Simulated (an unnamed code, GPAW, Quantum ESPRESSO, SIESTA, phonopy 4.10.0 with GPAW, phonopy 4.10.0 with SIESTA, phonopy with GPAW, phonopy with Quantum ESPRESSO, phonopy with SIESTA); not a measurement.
# Be3Al (Fm-3m): frozen phonons in the unit cell, part 2 of 3

Is this structure of Be3Al (Fm-3m) stable at the zone centre, and do the programs agree?

Quantum ESPRESSO 7.5; DFT LDA, scalar-relativistic, plane waves, JTH PAW pseudopotentials (first level; the others are named where they enter).

So far, highest optical zone-centre mode (no LO-TO term) (cm⁻¹): step 5 (force constants by phonopy, Quantum ESPRESSO LDA (own cell)) 464.

The structure was built from a prototype and need not be the compound's stable phase.

### 7. Forces on displaced atoms, GPAW LDA (own cell)

Level of this step: DFT LDA, scalar-relativistic, plane waves, GPAW PAW setups (GPAW).

The input, forces.py:

```python
import os
import numpy as np
from ase.io import read, write
from gpaw import GPAW, PW, FermiDirac
from glob import glob
from ase.parallel import parprint, world

def calculator(label):
    return GPAW(mode=PW(650), xc='LDA', kpts={'size': (14, 14, 14), 'gamma': True}, occupations=FermiDirac(0.1),
                convergence={'forces': 1e-4, 'density': 1e-7}, maxiter=200, txt=label + '.txt')

forces = []
for name in sorted(glob('POSCAR-*')):
    atoms = read(name, format='vasp')
    atoms.calc = calculator(name.replace('POSCAR', 'disp'))
    forces.append(atoms.get_forces())
    parprint(name, 'energy', round(atoms.get_potential_energy(), 6), 'eV  largest force', round(float(abs(forces[-1]).max()), 5), 'eV/A', flush=True)
if world.rank == 0:
    np.save('forces.npy', np.array(forces))
```

The input, POSCAR:

```
Al Be
 1.0000000000000000
    -2.7197488000000001    0.0000000000000000    2.7197488000000001
     0.0000000000000000    2.7197487999999987    2.7197488000000010
    -2.7197488000000005    2.7197487999999983    0.0000000000000000
 Al  Be 
   1   3
Direct
 -0.0000000000000000  0.0000000000000000  0.0000000000000000
  0.4999999999999999  0.5000000000000001  0.5000000000000001
  0.7500000000000000  0.7500000000000002  0.7499999999999999
  0.2500000000000000  0.2500000000000001  0.2500000000000001
```

The input, displace.py:

```python
import phonopy
from phonopy.interface.calculator import read_crystal_structure, write_supercells_with_displacements

cell, info = read_crystal_structure('POSCAR', interface_mode='vasp')
ph = phonopy.Phonopy(cell, supercell_matrix=[1, 1, 1], primitive_matrix='P')
ph.generate_displacements(distance=0.02)
write_supercells_with_displacements('vasp', ph.supercell, ph.supercells_with_displacements)
ph.save('phonopy_disp.yaml')
print(len(ph.supercells_with_displacements), 'displaced supercells of', len(ph.supercell), 'atoms')
```

The run is started by

```bash
> python displace.py
> mpirun -n 2 gpaw python forces.py
```

Log:

```text
POSCAR-001 energy -15.143984 eV  largest force 0.10775 eV/A
POSCAR-002 energy -15.145294 eV  largest force 0.01528 eV/A
POSCAR-003 energy -15.144998 eV  largest force 0.05496 eV/A
```

Worked out from the results:

* net force left over, by displaced cell: 0, 0, 0 eV/Å

The largest force components lie between 0.015 and 0.11 eV/Å. The forces are taken at 650 eV, well under the cutoff of the relaxation, so they carry a larger basis error.

### 8. From forces to phonons, GPAW LDA (own cell)

The input, phonons.py:

```python
import numpy as np
import phonopy

ph = phonopy.load('phonopy_disp.yaml', produce_fc=False, is_nac=False)
f = np.load('forces.npy')
ph.forces = f - f.mean(axis=1, keepdims=True)
ph.produce_force_constants()
ph.symmetrize_force_constants()
ph.run_qpoints([[0, 0, 0]])
print('THz', np.round(ph.qpoints.frequencies[0], 3))
ph.set_irreps([0, 0, 0], degeneracy_tolerance=0.05)
ph.show_irreps()
```

The run is started by

```bash
> python phonons.py
```

Log:

```text
THz [-0.     0.     0.     4.188  4.188  4.188  5.663  5.663  5.663 13.725
 13.725 13.725]

-------------------------------
  Irreducible representations
-------------------------------
q-point: [0. 0. 0.]
Point group: m-3m
Point group at q-point: m-3m

Original rotation matrices:

     1         2         3         4         5         6
 --------  --------  --------  --------  --------  --------
  1  0  0  -1  0  0   1  1  1  -1 -1 -1   0  1  0   0 -1  0
  0  1  0   0 -1  0   0  0 -1   0  0  1   1  0  0  -1  0  0
  0  0  1   0  0 -1  -1  0  0   1  0  0  -1 -1 -1   1  1  1

     7         8         9        10        11        12
 --------  --------  --------  --------  --------  --------
  0  0 -1   0  0  1   0  0  1   0  0 -1  -1  0  0   1  0  0
  1  1  1  -1 -1 -1  -1 -1 -1   1  1  1   0 -1  0   0  1  0
  0 -1  0   0  1  0   1  0  0  -1  0  0   1  1  1  -1 -1 -1

    13        14        15        16        17        18
 --------  --------  --------  --------  --------  --------
 -1 -1 -1   1  1  1   0 -1  0   0  1  0   0  0  1   0  0 -1
  0  0  1   0  0 -1  -1  0  0   1  0  0   0  1  0   0 -1  0
  0  1  0   0 -1  0   0  0 -1   0  0  1  -1 -1 -1   1  1  1

    19        20        21        22        23        24
 --------  --------  --------  --------  --------  --------
 -1  0  0   1  0  0  -1 -1 -1   1  1  1   0 -1  0   0  1  0
  0  0 -1   0  0  1   1  0  0  -1  0  0   1  1  1  -1 -1 -1
  0 -1  0   0  1  0   0  0  1   0  0 -1  -1  0  0   1  0  0

    25        26        27        28        29        30
 --------  --------  --------  --------  --------  --------
  1  0  0  -1  0  0   1  1  1  -1 -1 -1   0  1  0   0 -1  0
 -1 -1 -1   1  1  1   0 -1  0   0  1  0   0  0  1   0  0 -1
  0  1  0   0 -1  0   0  0 -1   0  0  1   1  0  0  -1  0  0

    31        32        33        34        35        36
 --------  --------  --------  --------  --------  --------
  0  0 -1   0  0  1  -1 -1 -1   1  1  1   0 -1  0   0  1  0
[...]
37        38        39        40        41        42
 --------  --------  --------  --------  --------  --------
[...]
43        44        45        46        47        48
 --------  --------  --------  --------  --------  --------
[...]
Transformation matrix:

-0.500 -0.000 -0.500
 0.000  0.500  0.500
 0.500  0.500  0.000

Rotation matrices after transformation matrix:

     E         i        C4        S4       C4^2       sgh
 --------  --------  --------  --------  --------  --------
[...]
C4        S4       C4^2       sgh       C2        sgd
 --------  --------  --------  --------  --------  --------
[...]
C4^2       sgh       C2        sgd       C3        S6
 --------  --------  --------  --------  --------  --------
[...]
C2        sgd       C3        S6        C4        S4
 --------  --------  --------  --------  --------  --------
[...]
C3        S6        C2        sgd       C3        S6
 --------  --------  --------  --------  --------  --------
[...]
C4        S4        C3        S6        C4        S4
 --------  --------  --------  --------  --------  --------
[...]
0  1  0   0 -1  0   0  0  1   0  0 -1   0  0  1   0  0 -1
  1  0  0  -1  0  0   1  0  0  -1  0  0   0 -1  0   0  1  0

    C3        S6        C2        sgd       C3        S6
 --------  --------  --------  --------  --------  --------
  0 -1  0   0  1  0  -1  0  0   1  0  0   0 -1  0   0  1  0
  0  0  1   0  0 -1   0  0  1   0  0 -1   0  0 -1   0  0  1
 -1  0  0   1  0  0   0  1  0   0 -1  0   1  0  0  -1  0  0

    C2        sgd       C3        S6        C4        S4
 --------  --------  --------  --------  --------  --------
 -1  0  0   1  0  0   0  1  0   0 -1  0   1  0  0  -1  0  0
  0  0 -1   0  0  1   0  0 -1   0  0  1   0  0 -1   0  0  1
  0 -1  0   0  1  0  -1  0  0   1  0  0   0  1  0   0 -1  0

Character table:

  1 (  -0.000): T1u
    ( 3,   0.0) ( 3, 180.0) ( 1,   0.0) ( 1, 180.0) ( 1, 180.0) ( 1,   0.0)
    ( 1,   0.0) ( 1, 180.0) ( 1, 180.0) ( 1,   0.0) ( 1, 180.0) ( 1,   0.0)
    ( 1, 180.0) ( 1,   0.0) ( 1, 180.0) ( 1,   0.0) ( 0,   0.0) ( 0,   0.0)
    ( 1, 180.0) ( 1,   0.0) ( 0,   0.0) ( 0,   0.0) ( 1,   0.0) ( 1, 180.0)
    ( 0,   0.0) ( 0,   0.0) ( 1, 180.0) ( 1,   0.0) ( 0,   0.0) ( 0,   0.0)
    ( 1,   0.0) ( 1, 180.0) ( 0,   0.0) ( 0,   0.0) ( 1,   0.0) ( 1, 180.0)
    ( 0,   0.0) ( 0,   0.0) ( 1, 180.0) ( 1,   0.0) ( 0,   0.0) ( 0,   0.0)
    ( 1, 180.0) ( 1,   0.0) ( 0,   0.0) ( 0,   0.0) ( 1,   0.0) ( 1, 180.0)

  4 (   4.188): T2g
    ( 3,   0.0) ( 3,   0.0) ( 1, 180.0) ( 1, 180.0) ( 1, 180.0) ( 1, 180.0)
    ( 1, 180.0) ( 1, 180.0) ( 1, 180.0) ( 1, 180.0) ( 1,   0.0) ( 1,   0.0)
    ( 1, 180.0) ( 1, 180.0) ( 1,   0.0) ( 1,   0.0) ( 0,   0.0) ( 0,   0.0)
    ( 1,   0.0) ( 1,   0.0) ( 0,   0.0) ( 0,   0.0) ( 1, 180.0) ( 1, 180.0)
    ( 0,   0.0) ( 0,   0.0) ( 1,   0.0) ( 1,   0.0) ( 0,   0.0) ( 0,   0.0)
    ( 1, 180.0) ( 1, 180.0) ( 0,   0.0) ( 0,   0.0) ( 1, 180.0) ( 1, 180.0)
    ( 0,   0.0) ( 0,   0.0) ( 1,   0.0) ( 1,   0.0) ( 0,   0.0) ( 0,   0.0)
    ( 1,   0.0) ( 1,   0.0) ( 0,   0.0) ( 0,   0.0) ( 1, 180.0) ( 1, 180.0)

  7 (   5.663): T1u
[...]
10 (  13.725): T1u
    ( 3,   0.0) ( 3, 180.0) ( 1,   0.0) ( 1, 180.0) ( 1, 180.0) ( 1,   0.0)
    ( 1,   0.0) ( 1, 180.0) ( 1, 180.0) ( 1,   0.0) ( 1, 180.0) ( 1,   0.0)
    ( 1, 180.0) ( 1,   0.0) ( 1, 180.0) ( 1,   0.0) ( 0,   0.0) ( 0,   0.0)
    ( 1, 180.0) ( 1,   0.0) ( 0,   0.0) ( 0,   0.0) ( 1,   0.0) ( 1, 180.0)
    ( 0,   0.0) ( 0,   0.0) ( 1, 180.0) ( 1,   0.0) ( 0,   0.0) ( 0,   0.0)
    ( 1,   0.0) ( 1, 180.0) ( 0,   0.0) ( 0,   0.0) ( 1,   0.0) ( 1, 180.0)
    ( 0,   0.0) ( 0,   0.0) ( 1, 180.0) ( 1,   0.0) ( 0,   0.0) ( 0,   0.0)
    ( 1, 180.0) ( 1,   0.0) ( 0,   0.0) ( 0,   0.0) ( 1,   0.0) ( 1, 180.0)
```

Numbers from this step:

| Item | Value |
| --- | --- |
| highest optical zone-centre mode (no LO-TO term) | 457.8 cm⁻¹ |
| lowest optical zone-centre mode | 139.7 cm⁻¹ |

No LO-TO term; unit eigenvectors of the mass-weighted matrix. Modes at Γ, with each element's share of the kinetic energy:

| mode | frequency (cm⁻¹) | symmetry | Al % | Be % |
| --- | --- | --- | --- | --- |
| 1 | 0.0 | T1u | 50 | 50 |
| 2 | 0.0 | T1u | 50 | 50 |
| 3 | 0.0 | T1u | 50 | 50 |
| 4 | 139.7 | T2g | 0 | 100 |
| 5 | 139.7 | T2g | 0 | 100 |
| 6 | 139.7 | T2g | 0 | 100 |
| 7 | 188.9 | T1u | 16 | 84 |
| 8 | 188.9 | T1u | 16 | 84 |
| 9 | 188.9 | T1u | 16 | 84 |
| 10 | 457.8 | T1u | 34 | 66 |
| 11 | 457.8 | T1u | 34 | 66 |
| 12 | 457.8 | T1u | 34 | 66 |

The highest optical mode goes from 464 cm⁻¹ in the first level to 458 cm⁻¹, in a cell 0.9 % larger, which alone would push it that way.

### 9. The two compared: Quantum ESPRESSO LDA JTH PAW 50 (own cell) and GPAW LDA 650 (own cell)

Both runs label their modes, so like is set beside like.

Worked out from the results:

```yaml
root_mean_square_difference: 8.24 cm⁻¹
largest_difference: 9.61 cm⁻¹
```

Optical modes, paired by symmetry label. Frequencies side by side, by row:

| q (reciprocal lattice) | mode | Quantum ESPRESSO LDA JTH PAW 50 (own cell) (cm⁻¹) | GPAW LDA 650 (own cell) (cm⁻¹) |
| --- | --- | --- | --- |
| 0 0 0 | 4 | 149.3 | 139.7 |
| 0 0 0 | 5 | 149.3 | 139.7 |
| 0 0 0 | 6 | 149.3 | 139.7 |
| 0 0 0 | 7 | 197.7 | 188.9 |
| 0 0 0 | 8 | 197.7 | 188.9 |
| 0 0 0 | 9 | 197.7 | 188.9 |
| 0 0 0 | 10 | 463.7 | 457.8 |
| 0 0 0 | 11 | 463.7 | 457.8 |
| 0 0 0 | 12 | 463.7 | 457.8 |

The largest difference on the solved modes is 9.6 cm⁻¹, 2.1 % of the first level's highest frequency, on a mode that goes from 149 to 140 cm⁻¹.

### 10. Displaced cells, SIESTA PBEsol DZP

Strictly confined atomic orbitals (DZP) keep the basis small; forces then carry an error of the basis and a ripple from the real-space grid.

This step: DFT PBEsol, numerical atomic orbitals (DZP), PseudoDojo norm-conserving pseudopotentials converted to PSML (SIESTA 5.4.2).

The input, forces.py:

```python
import os
import numpy as np
from ase.io import read, write
from ase.units import Rydberg
from ase.calculators.siesta import Siesta
from ase.calculators.siesta.parameters import Species
from glob import glob

def calculator(label):
    return Siesta(label='siesta', directory=label, command='mpirun -n 2 siesta < PREFIX.fdf > PREFIX.out', xc='PBEsol', basis_set='DZP',
                  energy_shift=0.002 * Rydberg, mesh_cutoff=800 * Rydberg, spin='non-polarized', pseudo_path=os.path.abspath('pseudo'), symlink_pseudos=True,
                  species=[Species(symbol=e, basis_set='DZP', pseudopotential=e + '.psml') for e in ['Al', 'Be']],
                  fdf_arguments={'kgrid.MonkhorstPack': ['14 0 0 0.0', '0 14 0 0.0', '0 0 14 0.0'], 'SCF.DM.Tolerance': 1e-6, 'MaxSCFIterations': 200, 'SCF.MustConverge': True,
                                 'ElectronicTemperature': '0.1 eV', 'SCF.Mixer.Weight': 0.2, 'SCF.Mixer.History': 8, 'Diag.ParallelOverK': True, 'PAO.Polarization.NonPerturbative': True,
                                 'Grid.CellSampling': ['0.5 0.5 0.0', '0.5 0.0 0.5', '0.0 0.5 0.5']})

forces = []
for name in sorted(glob('POSCAR-*')):
    atoms = read(name, format='vasp')
    atoms.calc = calculator(name.replace('POSCAR', 'disp'))
    forces.append(atoms.get_forces())
    print(name, 'energy', round(atoms.get_potential_energy(), 6), 'eV  largest force', round(float(abs(forces[-1]).max()), 5), 'eV/A', flush=True)
np.save('forces.npy', np.array(forces))
```

The input, POSCAR:

```
Al Be
 1.0000000000000000
    -2.7118307999999991    0.0000000000000000    2.7118307999999991
     0.0000000000000000    2.7118307999999991    2.7118307999999995
    -2.7118307999999991    2.7118307999999991    0.0000000000000000
 Al  Be 
   1   3
Direct
 -0.0000000000000000  0.0000000000000000  0.0000000000000000
  0.5000000000000000  0.5000000000000001  0.4999999999999999
  0.7499999999999999  0.7500000000000000  0.7499999999999999
  0.2500000000000000  0.2500000000000001  0.2499999999999999
```

displace.py is that of step 7.

The run is started by

```bash
> python displace.py
> python forces.py
```

Log:

```text
POSCAR-001 energy -1193.830956 eV  largest force 0.13407 eV/A
POSCAR-002 energy -1193.832273 eV  largest force 0.039 eV/A
POSCAR-003 energy -1193.83213 eV  largest force 0.06223 eV/A
```

Numbers from this step:

* net force left over, by displaced cell: 2.00e-5, 1.80e-4, 2.40e-4 eV/Å

The largest force components lie between 0.039 and 0.13 eV/Å.

### 11. Force constants by phonopy, SIESTA PBEsol DZP

phonons.py is that of step 8.

The run is started by

```bash
> python phonons.py
```

Log:

```text
THz [-0.    -0.     0.     7.133  7.133  7.133  9.186  9.186  9.186 14.944
 14.944 14.944]

-------------------------------
  Irreducible representations
-------------------------------
q-point: [0. 0. 0.]
Point group: m-3m
Point group at q-point: m-3m

Original rotation matrices:

     1         2         3         4         5         6
 --------  --------  --------  --------  --------  --------
  1  0  0  -1  0  0   1  1  1  -1 -1 -1   0  1  0   0 -1  0
  0  1  0   0 -1  0   0  0 -1   0  0  1   1  0  0  -1  0  0
  0  0  1   0  0 -1  -1  0  0   1  0  0  -1 -1 -1   1  1  1

     7         8         9        10        11        12
 --------  --------  --------  --------  --------  --------
[...]
13        14        15        16        17        18
 --------  --------  --------  --------  --------  --------
[...]
37        38        39        40        41        42
[...]
43        44        45        46        47        48
[...]
Transformation matrix:

-0.500  0.000 -0.500
 0.000  0.500  0.500
 0.500  0.500  0.000
[...]
C4^2       sgh       C2        sgd       C3        S6
[...]
C2        sgd       C3        S6        C4        S4
[...]
C3        S6        C2        sgd       C3        S6
[...]
C4        S4        C3        S6        C4        S4
[...]
C3        S6        C2        sgd       C3        S6
 --------  --------  --------  --------  --------  --------
[...]
C2        sgd       C3        S6        C4        S4
 --------  --------  --------  --------  --------  --------
[...]
0  0 -1   0  0  1   0  0 -1   0  0  1   0  0 -1   0  0  1
  0 -1  0   0  1  0  -1  0  0   1  0  0   0  1  0   0 -1  0

Character table:

  1 (  -0.000): T1u
    ( 3,   0.0) ( 3, 180.0) ( 1,   0.0) ( 1, 180.0) ( 1, 180.0) ( 1,   0.0)
    ( 1,   0.0) ( 1, 180.0) ( 1, 180.0) ( 1,   0.0) ( 1, 180.0) ( 1,   0.0)
    ( 1, 180.0) ( 1,   0.0) ( 1, 180.0) ( 1,   0.0) ( 0,   0.0) ( 0,   0.0)
[...]
4 (   7.133): T2g
[...]
7 (   9.186): T1u
[...]
10 (  14.944): T1u
[...]
( 0,   0.0) ( 0,   0.0) ( 1, 180.0) ( 1,   0.0) ( 0,   0.0) ( 0,   0.0)
    ( 1, 180.0) ( 1,   0.0) ( 0,   0.0) ( 0,   0.0) ( 1,   0.0) ( 1, 180.0)
```

Worked out from the results:

| Item | Value |
| --- | --- |
| highest optical zone-centre mode (no LO-TO term) | 498.5 cm⁻¹ |
| lowest optical zone-centre mode | 237.9 cm⁻¹ |

No LO-TO term; unit eigenvectors of the mass-weighted matrix. Modes at Γ, with each element's share of the kinetic energy:

| mode | frequency (cm⁻¹) | symmetry | Al % | Be % |
| --- | --- | --- | --- | --- |
| 1 | 0.0 | T1u | 50 | 50 |
| 2 | 0.0 | T1u | 50 | 50 |
| 3 | 0.0 | T1u | 50 | 50 |
| 4 | 237.9 | T2g | 0 | 100 |
| 5 | 237.9 | T2g | 0 | 100 |
| 6 | 237.9 | T2g | 0 | 100 |
| 7 | 306.4 | T1u | 19 | 81 |
| 8 | 306.4 | T1u | 19 | 81 |
| 9 | 306.4 | T1u | 19 | 81 |
| 10 | 498.5 | T1u | 31 | 69 |
| 11 | 498.5 | T1u | 31 | 69 |
| 12 | 498.5 | T1u | 31 | 69 |

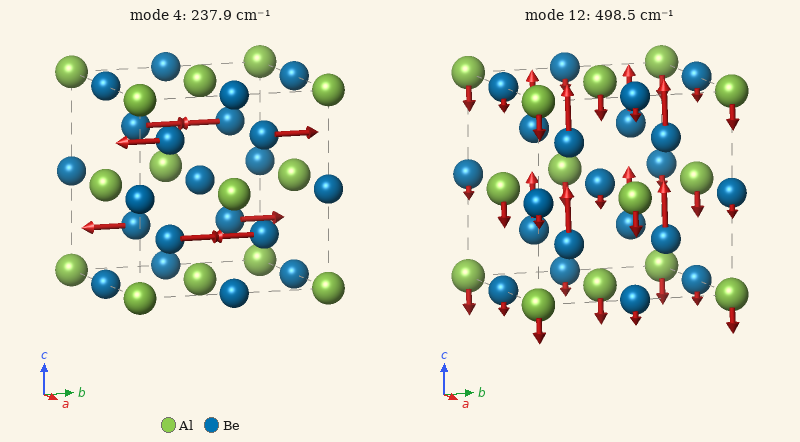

Displacement patterns of modes 4 and 12 at Γ; arrows are exaggerated. Some periodic images of atoms are drawn too.

The highest optical mode goes from 464 cm⁻¹ in the first level to 498 cm⁻¹ in the same cell, which was relaxed with LDA and not with PBEsol.

### 12. Side by side: Quantum ESPRESSO LDA JTH PAW 50 (own cell) and SIESTA PBEsol DZP

The SIESTA run has an energy shift of 0.002 Ry.

Worked out from the results:

```
root-mean-square difference : 83.44 cm⁻¹
largest difference          : 108.7 cm⁻¹
```

Optical modes, paired by symmetry label. Frequencies side by side, by row:

| q (reciprocal lattice) | mode | Quantum ESPRESSO LDA JTH PAW 50 (own cell) (cm⁻¹) | SIESTA PBEsol DZP (cm⁻¹) |
| --- | --- | --- | --- |
| 0 0 0 | 4 | 149.3 | 237.9 |
| 0 0 0 | 5 | 149.3 | 237.9 |
| 0 0 0 | 6 | 149.3 | 237.9 |
| 0 0 0 | 7 | 197.7 | 306.4 |
| 0 0 0 | 8 | 197.7 | 306.4 |
| 0 0 0 | 9 | 197.7 | 306.4 |
| 0 0 0 | 10 | 463.7 | 498.5 |
| 0 0 0 | 11 | 463.7 | 498.5 |
| 0 0 0 | 12 | 463.7 | 498.5 |

The largest difference on the solved modes is 108.7 cm⁻¹, 23 % of the first level's highest frequency, on a mode that goes from 198 to 306 cm⁻¹.

### 13. Displaced cells, SIESTA PBEsol SZP

Strictly confined atomic orbitals (SZP) keep the basis small; forces then carry an error of the basis and a ripple from the real-space grid.

This step: DFT PBEsol, numerical atomic orbitals (SZP), PseudoDojo norm-conserving pseudopotentials converted to PSML (SIESTA 5.4.2).

Changes to forces.py since step 10:

```diff
@@ -9,5 +9,5 @@
 def calculator(label):
-    return Siesta(label='siesta', directory=label, command='mpirun -n 2 siesta < PREFIX.fdf > PREFIX.out', xc='PBEsol', basis_set='DZP',
-                  energy_shift=0.002 * Rydberg, mesh_cutoff=800 * Rydberg, spin='non-polarized', pseudo_path=os.path.abspath('pseudo'), symlink_pseudos=True,
-                  species=[Species(symbol=e, basis_set='DZP', pseudopotential=e + '.psml') for e in ['Al', 'Be']],
+    return Siesta(label='siesta', directory=label, command='mpirun -n 2 siesta < PREFIX.fdf > PREFIX.out', xc='PBEsol', basis_set='SZP',
+                  energy_shift=0.01 * Rydberg, mesh_cutoff=800 * Rydberg, spin='non-polarized', pseudo_path=os.path.abspath('pseudo'), symlink_pseudos=True,
+                  species=[Species(symbol=e, basis_set='SZP', pseudopotential=e + '.psml') for e in ['Al', 'Be']],
                   fdf_arguments={'kgrid.MonkhorstPack': ['14 0 0 0.0', '0 14 0 0.0', '0 0 14 0.0'], 'SCF.DM.Tolerance': 1e-6, 'MaxSCFIterations': 200, 'SCF.MustConverge': True,
```

POSCAR is that of step 10.

displace.py is that of step 10.

The run is started by

```bash
> python displace.py
> python forces.py
```

Log:

```text
POSCAR-001 energy -1192.936342 eV  largest force 0.13548 eV/A
POSCAR-002 energy -1192.937615 eV  largest force 0.04416 eV/A
POSCAR-003 energy -1192.937509 eV  largest force 0.06197 eV/A
```

Numbers from this step:

```
net force left over, by displaced cell : 8.00e-5, 5.20e-4, 6.90e-4 eV/Å
```

The largest force components lie between 0.044 and 0.14 eV/Å.

[end of part 2 of 3]

[Host names and launcher messages were left out of these logs when they were recorded.]

[Logs are printed without paths, hosts, clocks, repeated set-up lines and the standing remarks that a program may print on its own settings, such as how far it seeks lower states.]

[Hosts, paths, dates, database ids (printed as entryN), source tags and the programs' standing remarks are cut or masked in the printed files.]
